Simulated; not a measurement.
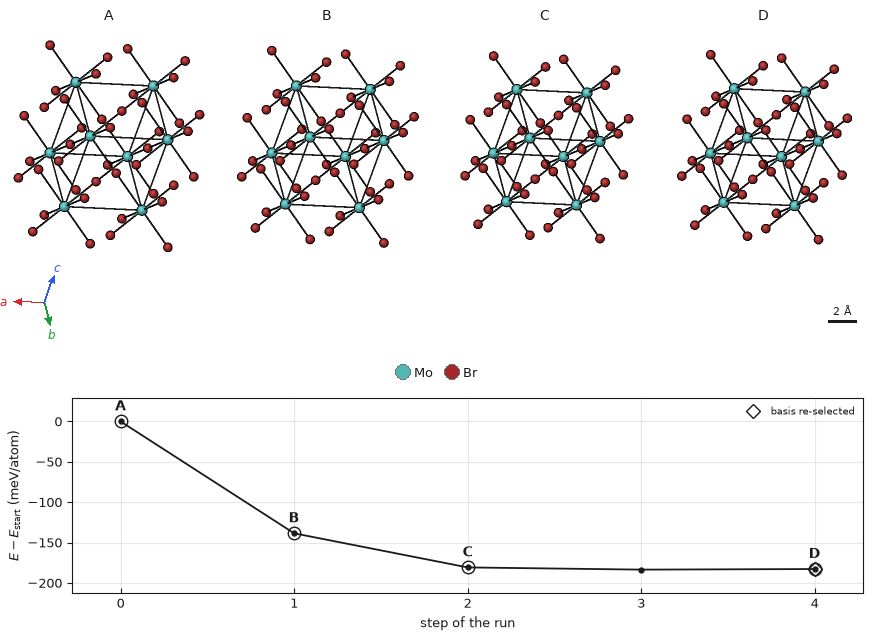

Frames of a relaxation of crystalline MoBr₃ (a generated structure, set up in Im-3m) (coarse preliminary run), marked on the history of the run. A ball-and-stick model of the cell of the calculation, seen from a free direction.

All numbers below come from DFT PBE, scalar-relativistic, plane waves, PAW.

Input file:
```yaml
crystal:
  lattice:
    - [-3.32948987, 3.32948987, 3.32948987]
    - [3.32948987, -3.32948987, 3.32948987]
    - [3.32948987, 3.32948987, -3.32948987]
  atoms:
    - { symbol: Mo, position: [0.0, 0.0, 0.0], spin: 1.0 }
    - { symbol: Br, position: [0.0, 0.5, 0.5] }
    - { symbol: Br, position: [0.5, 0.0, 0.5] }
    - { symbol: Br, position: [0.5, 0.5, 0.0] }
basis:
  ecutwfc: 420
kpoints:
  mp_grid: { grid: [4, 4, 4] }
hamiltonian:
  xc: pbe
scf:
  occupations: { method: gaussian, width: 0.1 }
  lower_state_search: "off"
output:
  forces: true
  stress: true
  eigenvalues: true
  populations: true
magnetization:
  spin_polarized: true
relax:
  adjacent_minimum: "off"
  f_tol: 0.04
  max_steps: 70
  cell: { stress_tol: 0.4 }
```

Command:
```bash
dft run input.yaml --threads 1 --pin off --max-ram 2560MiB --backend cpu --events-out ev --progress --plain --runs-dir out
```

### What happens along the run?

No atom moves by more than 0.005 Å relative to the cell. Cell: a = b = c 5.767 → 5.273 Å (−8.6 %). Volume −23.5 %. Some distances before and after: Mo1–Br2 3.329 → 3.044 Å. The space group stays Im-3m (No. 229). The energy falls by 183 meV per atom in 3 accepted moves (4 points after the start). All forces vanish by symmetry, so only the cell relaxes. Pressure: −4.91 GPa at the start and −0.31 GPa at the end. At 1 point the geometry stayed and the basis and grid were re-selected for the new cell (energy shift of 0.7 meV per atom at most each time). Cost: 35 s on 1 thread of Intel(R) Xeon(R) Processor @ 2.50GHz (Skylake/Cascade Lake), with other jobs on the host, peak memory 0.43 GiB. From step 0 to 1: volume −13.9 %, energy −138 meV per atom. From step 1 to 2: volume −14.6 %, energy −42.2 meV per atom. From step 2 to 4: volume +4.0 %, energy −2.0 meV per atom.
